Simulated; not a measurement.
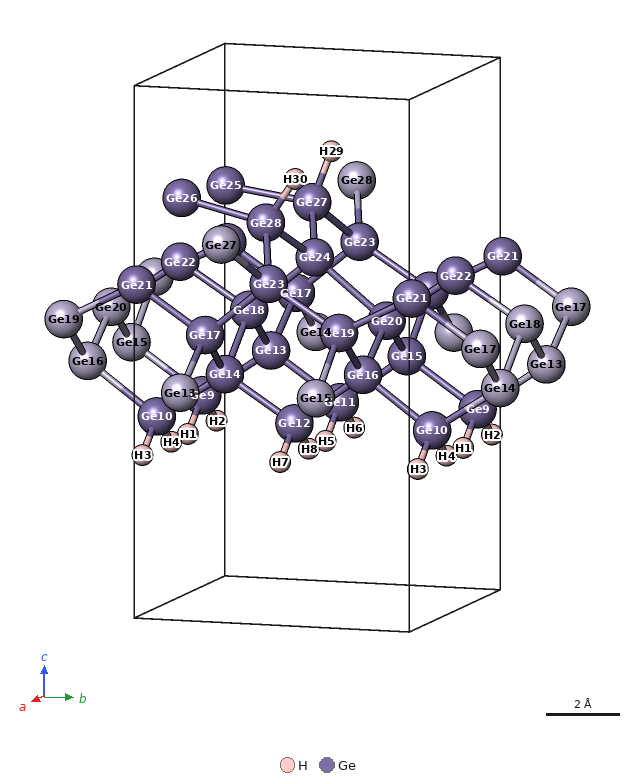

Figure 1. The starting structure (ball-and-stick view of the cell of the calculation, with the vacuum cut short, seen slightly off an axis; neighbours outside the cell are drawn fainter; atoms are numbered from 1 in the order of the input). An atom can appear more than once, as a periodic image.

**Run report: Ge2H, molecular dynamics (part 1 of 3)**

Ge2H (slab, 30 atoms in the cell), computed with DFT PBE-D3(BJ), scalar-relativistic, plane waves, PAW, PAW set soft_1, no spin polarisation.

The input holds or restrains some coordinates. It belongs to a series of runs on one base structure; here: dynamics from the last frame of the run before. Figures and captions count atoms from 1; the log counts them from 0 in places.

## The program's output
```
Warning: md: disabling space-group detection — thermal motion breaks the input geometry's symmetry, so no spatial operation reduces the k-mesh or symmetrises the density; time reversal is kept, so that k and −k are solved as one point where they differ and the mesh holds both, and exact exchange and, on two spinor components, a DFT+U term hold to it where the run has them: on two components no moment then forms, and a state that bears one, which a typed moment (crystal.atoms[].spin; refused beside efield: under a hybrid functional) reaches, can lie lower, under hf by electronvolts; crystal.symmetry.detect: false (a key that needs symmetry detection or time reversal refuses this as the deck is read) with time_reversal: false beside it drops time reversal too
Engine: dft, aarch64-unknown-linux-gnu
Pseudopotentials: kind: paw
Pseudopotential: H, paw, valence charge 1, recommended cutoff 420 eV (normal), [file]
Pseudopotential: Ge, paw, valence charge 14, recommended cutoff 420 eV (normal), [file]
Functional definition: PBE
  parameter kappa = 0.804
  parameter beta = 0.06672455060314922
  exchange = pbe_x(kappa = kappa, mu = beta*pi^2/3)
  correlation = pbe_c(beta = beta)
Crystal: 30 atoms, lattice volume = 1319.710 Å³
Basis set: ecut = 420 eV, 25725 PW (Γ), exchange–correlation on 108×108×288 points (8 copies of the dense FFT grid, shifted against one another)
Bands: 175, of which v1, the nominal top of the filled ones, is band 145 counted from 1 (144 counted from 0)
Symmetry: 1 space group operations
k-points: 1
Non-local potential: H, projectors of the file, l = 0: 2, l = 1: 1
Non-local potential: Ge, projectors of the file, l = 0: 2, l = 1: 2, l = 2: 3, l = 3: 1
PAW form: soft (Blöchl's): semilocal exchange-correlation on the pseudo side does not see the compensation charge
PAW one-centre angular grid: H, 110 points (default); XC on 64 Gauss nodes
PAW one-centre angular grid: Ge, 590 points (default); XC on 64 Gauss nodes
Initial density: superposition of atomic densities (neutral atoms: chi_scale 0, normalization atom)
Initial wavefunctions: pseudopotential atomic-orbital guess
Functional: x = pbe(κ = 0.804, μ = 0.2195149727645171), c = pbe(β = 0.06672455060314922)
SCF iter   1: F=—  HF=-86053.175560 eV  |F-HF|=—  |Δ(HF+E_count)|=         —  Δρ=3.35e-2  dr2=1.66e1  ethr=3.10e-3  ⟨swp⟩=6.0  Hψ=648  notcnv=0  defer=7
preconditioner: auto → Resta (q_TF=auto, 2.119 Å⁻¹)  ε∞=1.7  [insulator: Δε(μ)=1.159 eV  Ē_g=21.445 eV  σ=0.020 eV  W_gap=1.00  n_scr=200 (ndim 8)  ℏωp=17.4 eV  f_vac=0.545  D(μ)=0.00/eV (n_scr^D=0)  ε∞_Penn≈1.7  vacuum switching on, ρ_ref=3.3e-2 e/Å³]
SCF iter   2: F=—  HF=-86051.200870 eV  |F-HF|=—  |Δ(HF+E_count)|=    1.97e0  Δρ=1.65e-2  dr2=1.72e1  ethr=3.10e-3  ⟨swp⟩=3.0  Hψ=253  notcnv=0  defer=23
SCF iter   3: F=—  HF=-86053.580853 eV  |F-HF|=—  |Δ(HF+E_count)|=    2.38e0  Δρ=1.46e-2  dr2=3.98e1  ethr=3.10e-3  ⟨swp⟩=3.0  Hψ=231  notcnv=0  defer=22  recentre
SCF iter   4: F=—  HF=-86049.550051 eV  |F-HF|=—  |Δ(HF+E_count)|=    4.03e0  Δρ=4.98e-3  dr2=4.40e-1  ethr=3.10e-3  ⟨swp⟩=3.0  Hψ=226  notcnv=0  defer=21
SCF iter   5: F=—  HF=-86049.503951 eV  |F-HF|=—  |Δ(HF+E_count)|=   4.61e-2  Δρ=2.20e-3  dr2=4.77e-2  ethr=1.52e-4  ⟨swp⟩=3.0  Hψ=245  notcnv=0  defer=21
SCF iter   6: F=—  HF=-86049.507527 eV  |F-HF|=—  |Δ(HF+E_count)|=   3.58e-3  Δρ=8.18e-4  dr2=7.09e-3  ethr=1.64e-5  ⟨swp⟩=2.0  Hψ=207  notcnv=0  defer=21
SCF iter   7: F=—  HF=-86049.509012 eV  |F-HF|=—  |Δ(HF+E_count)|=   1.49e-3  Δρ=3.03e-4  dr2=3.31e-3  ethr=2.45e-6  ⟨swp⟩=2.0  Hψ=208  notcnv=0  defer=21
SCF iter   8: F=—  HF=-86049.508958 eV  |F-HF|=—  |Δ(HF+E_count)|=   5.40e-5  Δρ=1.42e-4  dr2=4.36e-4  ethr=1.14e-6  ⟨swp⟩=2.0  Hψ=181  notcnv=0  defer=21
SCF iter   9: F=—  HF=-86049.509048 eV  |F-HF|=—  |Δ(HF+E_count)|=   9.02e-5  Δρ=5.39e-5  dr2=4.35e-5  ethr=1.50e-7  ⟨swp⟩=2.0  Hψ=194  notcnv=0  defer=21
SCF iter  10: F=—  HF=-86049.508920 eV  |F-HF|=—  |Δ(HF+E_count)|=   1.28e-4  Δρ=2.22e-5  dr2=7.04e-6  ethr=1.50e-8  ⟨swp⟩=2.0  Hψ=199  notcnv=0  defer=21
SCF iter  11: F=—  HF=-86049.509285 eV  |F-HF|=—  |Δ(HF+E_count)|=   3.65e-4  Δρ=9.37e-6  dr2=1.03e-6  ethr=2.43e-9  ⟨swp⟩=2.0  Hψ=220  notcnv=0  defer=21
SCF iter  12: F=—  HF=-86049.509286 eV  |F-HF|=—  |Δ(HF+E_count)|=   6.99e-7  Δρ=2.87e-6  dr2=2.44e-7  ethr=3.54e-10  ⟨swp⟩=2.0  Hψ=199  notcnv=0  defer=21
SCF iter  13: F=—  HF=-86049.509286 eV  |F-HF|=—  |Δ(HF+E_count)|=   8.15e-8  Δρ=1.67e-6  dr2=5.59e-7  ethr=8.43e-11  ⟨swp⟩=2.0  Hψ=194  notcnv=0  defer=21
SCF iter  14: F=—  HF=-86049.509286 eV  |F-HF|=—  |Δ(HF+E_count)|=   4.97e-8  Δρ=7.84e-7  dr2=6.04e-8  ethr=8.43e-11  ⟨swp⟩=2.0  Hψ=175  notcnv=0  defer=21
SCF iter  15: F=-86049.509286 eV  HF=-86049.509286 eV  |F-HF|=4.70e-9  |Δ(HF+E_count)|=   4.45e-9  Δρ=3.52e-7  dr2=6.86e-9  ethr=1.03e-11  ⟨swp⟩=4.0  Hψ=481  notcnv=0
SCF 1 converged in 15 iterations: F = -86049.509286 eV  dr2 = 6.86e-9
  greatest PAW one-centre occupation: 0.998 electrons in one spin orbital (limit 2), on the Ge atom at site 25 (counted from 0), in its partial waves of l = 2
md step     0: t =     0.00 fs  T =   600.0 K  F+E_penalty+E_count = -86049.50928609 eV  E_kin = 1.396008 eV  (15 SCF iters)
Initial density: handed on by an earlier stage of this run
Initial wavefunctions: those handed on with the density
iter 1 solved again at ethr=2.93e-7 eV; its pass at ethr=3.10e-3 eV (dr2=8.50e-4 eV) is discarded
SCF iter   1: F=—  HF=-86049.511554 eV  |F-HF|=—  |Δ(HF+E_count)|=         —  Δρ=3.72e-4  dr2=1.14e-3  ethr=2.93e-7  ⟨swp⟩=5.0  Hψ=824  notcnv=0
preconditioner: auto → Resta (q_TF=auto, 2.119 Å⁻¹)  ε∞=1.7  [insulator: Δε(μ)=0.710 eV  Ē_g=21.346 eV  σ=0.020 eV  W_gap=1.00  n_scr=200 (ndim 8)  ℏωp=17.4 eV  f_vac=0.576  D(μ)=0.00/eV (n_scr^D=0)  ε∞_Penn≈1.7  vacuum switching on, ρ_ref=3.3e-2 e/Å³]
SCF iter   2: F=—  HF=-86049.511401 eV  |F-HF|=—  |Δ(HF+E_count)|=   1.53e-4  Δρ=1.72e-4  dr2=2.17e-4  ethr=2.93e-7  ⟨swp⟩=2.0  Hψ=214  notcnv=0
SCF iter   3: F=—  HF=-86049.511412 eV  |F-HF|=—  |Δ(HF+E_count)|=   1.13e-5  Δρ=6.17e-5  dr2=2.39e-4  ethr=7.49e-8  ⟨swp⟩=2.0  Hψ=271  notcnv=0
SCF iter   4: F=—  HF=-86049.511402 eV  |F-HF|=—  |Δ(HF+E_count)|=   9.83e-6  Δρ=3.21e-5  dr2=1.68e-4  ethr=7.49e-8  ⟨swp⟩=2.0  Hψ=197  notcnv=0
SCF iter   5: F=—  HF=-86049.511395 eV  |F-HF|=—  |Δ(HF+E_count)|=   6.67e-6  Δρ=1.25e-5  dr2=4.40e-6  ethr=5.80e-8  ⟨swp⟩=1.0  Hψ=175  notcnv=0
SCF iter   6: F=—  HF=-86049.511597 eV  |F-HF|=—  |Δ(HF+E_count)|=   2.01e-4  Δρ=5.07e-6  dr2=4.09e-7  ethr=1.52e-9  ⟨swp⟩=2.0  Hψ=215  notcnv=0
SCF iter   7: F=—  HF=-86049.511597 eV  |F-HF|=—  |Δ(HF+E_count)|=   1.00e-7  Δρ=2.03e-6  dr2=1.01e-7  ethr=1.41e-10  ⟨swp⟩=2.0  Hψ=217  notcnv=0
SCF iter   8: F=-86049.511597 eV  HF=-86049.511597 eV  |F-HF|=9.71e-9  |Δ(HF+E_count)|=   9.44e-9  Δρ=8.32e-7  dr2=1.88e-8  ethr=1.03e-11  ⟨swp⟩=5.0  Hψ=526  notcnv=0
SCF 2 converged in 8 iterations: F = -86049.511597 eV  dr2 = 1.88e-8
md step     1: t =     0.75 fs  T =   561.7 K  F+E_penalty+E_count = -86049.51159686 eV  E_kin = 1.307001 eV  (8 SCF iters, 3 dispersion substeps)
[... from here on the SCF iterations and repeated set-up lines of each step are left out, up to the last step ...]
md step     2: t =     1.50 fs  T =   551.6 K  F+E_penalty+E_count = -86049.51232601 eV  E_kin = 1.283441 eV  (8 SCF iters, 3 dispersion substeps)
md step     3: t =     2.25 fs  T =   552.2 K  F+E_penalty+E_count = -86049.51024066 eV  E_kin = 1.284888 eV  (8 SCF iters, 3 dispersion substeps)
md step     4: t =     3.00 fs  T =   539.7 K  F+E_penalty+E_count = -86049.50608923 eV  E_kin = 1.255812 eV  (8 SCF iters, 3 dispersion substeps)
md step     5: t =     3.75 fs  T =   556.4 K  F+E_penalty+E_count = -86049.50069218 eV  E_kin = 1.294626 eV  (5 SCF iters, 3 dispersion substeps)
md step     6: t =     4.50 fs  T =   562.7 K  F+E_penalty+E_count = -86049.49558998 eV  E_kin = 1.309310 eV  (5 SCF iters, 3 dispersion substeps)
md step     7: t =     5.25 fs  T =   558.0 K  F+E_penalty+E_count = -86049.49256701 eV  E_kin = 1.298204 eV  (6 SCF iters, 3 dispersion substeps)
md step     8: t =     6.00 fs  T =   578.1 K  F+E_penalty+E_count = -86049.49225855 eV  E_kin = 1.345004 eV  (6 SCF iters, 3 dispersion substeps)
md step     9: t =     6.75 fs  T =   580.6 K  F+E_penalty+E_count = -86049.49154146 eV  E_kin = 1.350830 eV  (5 SCF iters, 3 dispersion substeps)
md step    10: t =     7.50 fs  T =   600.3 K  F+E_penalty+E_count = -86049.48768879 eV  E_kin = 1.396646 eV  (8 SCF iters, 3 dispersion substeps)
md step    11: t =     8.25 fs  T =   606.4 K  F+E_penalty+E_count = -86049.48174568 eV  E_kin = 1.410983 eV  (5 SCF iters, 3 dispersion substeps)
md step    12: t =     9.00 fs  T =   592.9 K  F+E_penalty+E_count = -86049.47567340 eV  E_kin = 1.379431 eV  (5 SCF iters, 3 dispersion substeps)
md step    13: t =     9.75 fs  T =   591.9 K  F+E_penalty+E_count = -86049.46914315 eV  E_kin = 1.377063 eV  (5 SCF iters, 3 dispersion substeps)
md step    14: t =    10.50 fs  T =   619.6 K  F+E_penalty+E_count = -86049.46157563 eV  E_kin = 1.441614 eV  (5 SCF iters, 3 dispersion substeps)
md step    15: t =    11.25 fs  T =   616.2 K  F+E_penalty+E_count = -86049.45304570 eV  E_kin = 1.433600 eV  (4 SCF iters, 3 dispersion substeps)
md step    16: t =    12.00 fs  T =   614.6 K  F+E_penalty+E_count = -86049.44334015 eV  E_kin = 1.430036 eV  (4 SCF iters, 3 dispersion substeps)
md step    17: t =    12.75 fs  T =   602.1 K  F+E_penalty+E_count = -86049.43332462 eV  E_kin = 1.400840 eV  (5 SCF iters, 3 dispersion substeps)
md step    18: t =    13.50 fs  T =   598.1 K  F+E_penalty+E_count = -86049.42454764 eV  E_kin = 1.391543 eV  (5 SCF iters, 3 dispersion substeps)
md step    19: t =    14.25 fs  T =   556.0 K  F+E_penalty+E_count = -86049.41673638 eV  E_kin = 1.293688 eV  (4 SCF iters, 3 dispersion substeps)
md step    20: t =    15.00 fs  T =   530.9 K  F+E_penalty+E_count = -86049.41098055 eV  E_kin = 1.235119 eV  (9 SCF iters, 3 dispersion substeps)
md step    21: t =    15.75 fs  T =   528.2 K  F+E_penalty+E_count = -86049.40890454 eV  E_kin = 1.228948 eV  (5 SCF iters, 3 dispersion substeps)
md step    22: t =    16.50 fs  T =   508.5 K  F+E_penalty+E_count = -86049.40863730 eV  E_kin = 1.183157 eV  (5 SCF iters, 3 dispersion substeps)
md step    23: t =    17.25 fs  T =   519.9 K  F+E_penalty+E_count = -86049.40886611 eV  E_kin = 1.209683 eV  (5 SCF iters, 3 dispersion substeps)
md step    24: t =    18.00 fs  T =   522.3 K  F+E_penalty+E_count = -86049.40733209 eV  E_kin = 1.215143 eV  (5 SCF iters, 3 dispersion substeps)
md step    25: t =    18.75 fs  T =   532.5 K  F+E_penalty+E_count = -86049.40130768 eV  E_kin = 1.238941 eV  (4 SCF iters, 3 dispersion substeps)
md step    26: t =    19.50 fs  T =   537.4 K  F+E_penalty+E_count = -86049.38787672 eV  E_kin = 1.250446 eV  (5 SCF iters, 3 dispersion substeps)
md step    27: t =    20.25 fs  T =   548.7 K  F+E_penalty+E_count = -86049.36820682 eV  E_kin = 1.276568 eV  (6 SCF iters, 3 dispersion substeps)
md step    28: t =    21.00 fs  T =   538.3 K  F+E_penalty+E_count = -86049.34917115 eV  E_kin = 1.252430 eV  (5 SCF iters, 3 dispersion substeps)
md step    29: t =    21.75 fs  T =   535.5 K  F+E_penalty+E_count = -86049.33462242 eV  E_kin = 1.245857 eV  (4 SCF iters, 3 dispersion substeps)
md step    30: t =    22.50 fs  T =   535.9 K  F+E_penalty+E_count = -86049.32322504 eV  E_kin = 1.246954 eV  (8 SCF iters, 3 dispersion substeps)
md step    31: t =    23.25 fs  T =   509.5 K  F+E_penalty+E_count = -86049.31551742 eV  E_kin = 1.185379 eV  (5 SCF iters, 3 dispersion substeps)
md step    32: t =    24.00 fs  T =   488.4 K  F+E_penalty+E_count = -86049.31204679 eV  E_kin = 1.136329 eV  (5 SCF iters, 3 dispersion substeps)
md step    33: t =    24.75 fs  T =   486.7 K  F+E_penalty+E_count = -86049.31105833 eV  E_kin = 1.132493 eV  (5 SCF iters, 3 dispersion substeps)
md step    34: t =    25.50 fs  T =   481.2 K  F+E_penalty+E_count = -86049.30931049 eV  E_kin = 1.119674 eV  (5 SCF iters, 3 dispersion substeps)
md step    35: t =    26.25 fs  T =   499.2 K  F+E_penalty+E_count = -86049.30462687 eV  E_kin = 1.161529 eV  (5 SCF iters, 3 dispersion substeps)
md step    36: t =    27.00 fs  T =   481.5 K  F+E_penalty+E_count = -86049.29753439 eV  E_kin = 1.120372 eV  (4 SCF iters, 3 dispersion substeps)
md step    37: t =    27.75 fs  T =   469.8 K  F+E_penalty+E_count = -86049.28867642 eV  E_kin = 1.093125 eV  (5 SCF iters, 3 dispersion substeps)
md step    38: t =    28.50 fs  T =   461.5 K  F+E_penalty+E_count = -86049.27816572 eV  E_kin = 1.073739 eV  (5 SCF iters, 3 dispersion substeps)
md step    39: t =    29.25 fs  T =   436.1 K  F+E_penalty+E_count = -86049.26714058 eV  E_kin = 1.014688 eV  (5 SCF iters, 3 dispersion substeps)
md step    40: t =    30.00 fs  T =   421.4 K  F+E_penalty+E_count = -86049.25766732 eV  E_kin = 0.980395 eV  (8 SCF iters, 3 dispersion substeps)
md step    41: t =    30.75 fs  T =   421.1 K  F+E_penalty+E_count = -86049.24936869 eV  E_kin = 0.979775 eV  (5 SCF iters, 3 dispersion substeps)
md step    42: t =    31.50 fs  T =   428.8 K  F+E_penalty+E_count = -86049.24195328 eV  E_kin = 0.997717 eV  (6 SCF iters, 3 dispersion substeps)
md step    43: t =    32.25 fs  T =   444.7 K  F+E_penalty+E_count = -86049.23553968 eV  E_kin = 1.034636 eV  (5 SCF iters, 3 dispersion substeps)
md step    44: t =    33.00 fs  T =   457.1 K  F+E_penalty+E_count = -86049.22856672 eV  E_kin = 1.063539 eV  (5 SCF iters, 3 dispersion substeps)
md step    45: t =    33.75 fs  T =   464.8 K  F+E_penalty+E_count = -86049.22018339 eV  E_kin = 1.081460 eV  (5 SCF iters, 3 dispersion substeps)
md step    46: t =    34.50 fs  T =   468.7 K  F+E_penalty+E_count = -86049.21060688 eV  E_kin = 1.090605 eV  (6 SCF iters, 3 dispersion substeps)
md step    47: t =    35.25 fs  T =   484.4 K  F+E_penalty+E_count = -86049.19834924 eV  E_kin = 1.127108 eV  (5 SCF iters, 3 dispersion substeps)
md step    48: t =    36.00 fs  T =   481.7 K  F+E_penalty+E_count = -86049.18412776 eV  E_kin = 1.120768 eV  (5 SCF iters, 3 dispersion substeps)
md step    49: t =    36.75 fs  T =   459.7 K  F+E_penalty+E_count = -86049.16922334 eV  E_kin = 1.069535 eV  (5 SCF iters, 3 dispersion substeps)
md step    50: t =    37.50 fs  T =   465.2 K  F+E_penalty+E_count = -86049.15416264 eV  E_kin = 1.082351 eV  (8 SCF iters, 3 dispersion substeps)
md step    51: t =    38.25 fs  T =   482.0 K  F+E_penalty+E_count = -86049.14059517 eV  E_kin = 1.121572 eV  (4 SCF iters, 3 dispersion substeps)
md step    52: t =    39.00 fs  T =   460.1 K  F+E_penalty+E_count = -86049.13061050 eV  E_kin = 1.070445 eV  (5 SCF iters, 3 dispersion substeps)
md step    53: t =    39.75 fs  T =   478.1 K  F+E_penalty+E_count = -86049.12226579 eV  E_kin = 1.112308 eV  (5 SCF iters, 3 dispersion substeps)
md step    54: t =    40.50 fs  T =   484.8 K  F+E_penalty+E_count = -86049.11137132 eV  E_kin = 1.128055 eV  (6 SCF iters, 3 dispersion substeps)
md step    55: t =    41.25 fs  T =   484.7 K  F+E_penalty+E_count = -86049.09648743 eV  E_kin = 1.127773 eV  (5 SCF iters, 3 dispersion substeps)
md step    56: t =    42.00 fs  T =   464.8 K  F+E_penalty+E_count = -86049.07847968 eV  E_kin = 1.081528 eV  (5 SCF iters, 3 dispersion substeps)
md step    57: t =    42.75 fs  T =   442.5 K  F+E_penalty+E_count = -86049.05768932 eV  E_kin = 1.029513 eV  (6 SCF iters, 3 dispersion substeps)
md step    58: t =    43.50 fs  T =   433.4 K  F+E_penalty+E_count = -86049.03527435 eV  E_kin = 1.008316 eV  (5 SCF iters, 3 dispersion substeps)
md step    59: t =    44.25 fs  T =   421.7 K  F+E_penalty+E_count = -86049.01571067 eV  E_kin = 0.981132 eV  (5 SCF iters, 3 dispersion substeps)
md step    60: t =    45.00 fs  T =   408.1 K  F+E_penalty+E_count = -86049.00122883 eV  E_kin = 0.949584 eV  (8 SCF iters, 3 dispersion substeps)
md step    61: t =    45.75 fs  T =   403.6 K  F+E_penalty+E_count = -86048.99224999 eV  E_kin = 0.939063 eV  (4 SCF iters, 3 dispersion substeps)
md step    62: t =    46.50 fs  T =   404.9 K  F+E_penalty+E_count = -86048.98929896 eV  E_kin = 0.942099 eV  (4 SCF iters, 3 dispersion substeps)
md step    63: t =    47.25 fs  T =   401.0 K  F+E_penalty+E_count = -86048.99271201 eV  E_kin = 0.933061 eV  (4 SCF iters, 3 dispersion substeps)
md step    64: t =    48.00 fs  T =   410.2 K  F+E_penalty+E_count = -86049.00088745 eV  E_kin = 0.954415 eV  (6 SCF iters, 3 dispersion substeps)
md step    65: t =    48.75 fs  T =   405.2 K  F+E_penalty+E_count = -86049.00791136 eV  E_kin = 0.942765 eV  (5 SCF iters, 3 dispersion substeps)
md step    66: t =    49.50 fs  T =   401.0 K  F+E_penalty+E_count = -86049.01138800 eV  E_kin = 0.932950 eV  (5 SCF iters, 3 dispersion substeps)
md step    67: t =    50.25 fs  T =   414.6 K  F+E_penalty+E_count = -86049.01246293 eV  E_kin = 0.964651 eV  (5 SCF iters, 3 dispersion substeps)
md step    68: t =    51.00 fs  T =   433.4 K  F+E_penalty+E_count = -86049.01183062 eV  E_kin = 1.008429 eV  (6 SCF iters, 3 dispersion substeps)
md step    69: t =    51.75 fs  T =   449.2 K  F+E_penalty+E_count = -86049.01035102 eV  E_kin = 1.045063 eV  (5 SCF iters, 3 dispersion substeps)
md step    70:
[...]
SCF 301 converged in 9 iterations: F = -86048.846276 eV  dr2 = 2.43e-9
md step   300: t =   225.00 fs  T =   528.9 K  F+E_penalty+E_count = -86048.84627591 eV  E_kin = 1.230523 eV  (9 SCF iters, 3 dispersion substeps)
```

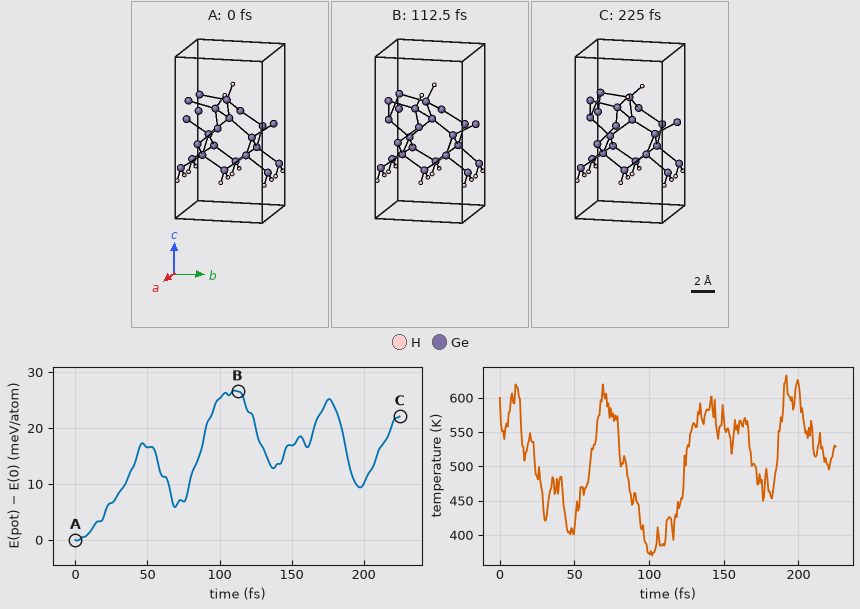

Figure 2. Frames of the molecular dynamics (ball-and-stick, simulation cell, with the vacuum cut short, seen slightly off an axis) above the curves, on which the letters mark them. The trajectory kept here has 301 frames over 225 fs. The temperature starts at 600 K, ranges from 370 to 633 K and averages 534 K over the second half. The potential energy ends 22.1 meV/atom above its first value. With the common drift removed, the root-mean-square displacement is 0.28 Å, and H29 has moved furthest (0.89 Å).

```
SCF converged after 9 iterations
Free energy (F): -86048.846276 eV
Harris-Foulkes:  -86048.846276 eV  (|F-HF|=5.82e-11)
Internal energy: -86048.846276 eV  (E = F + TS)
E sigma→0 (E₀):  -86048.846276 eV
Entropy (-TS):   -0.000000 eV (-0.000 meV/atom)
Fermi energy:    0.080308 eV
--- Per-component energies (eV) ---
  E_band       = -5291.373223
  E_kinetic    = 1985.807515
  E_local      = -212929.620049  (includes V_loc(G=0)·N_el)
  E_nonlocal   = 4363.132341
  E_hartree    = 104268.200424
  E_xc         = -1511.912024
  E_vxc        = -1402.964321  (∫ρ·V_xc dr)
  E_paw        = -40276.268908  (= ΣΔE_a)
  E_vpaw       = -5844.125810  (= ΣTr[D̂ρ^β])
  E_aug_tail   = -0.009183  (compensation charges beyond the density's cutoff)
  E_ewald      = 58056.534795
  E_disp       = -4.711187  (pairwise vdW)
  E_smearing   = -0.000000  (= −TS)
  E_closure    = 0.000000  (closes the sum)
  Σ components = -86048.846276   (vs F -86048.846276, Δ=0.00e0)
```

The PBE-D3(BJ) dynamics run behind this (30 atoms in its input) took 17 min of wall time on 4 threads of Arm Neoverse V1, with a peak memory of 1.1 GiB. The command was `dft run input.yaml --threads 4 --pin off --max-ram 10240MiB --backend cpu --events-out ev --progress --plain --runs-dir out`. The host was shared, and the program was a development build.
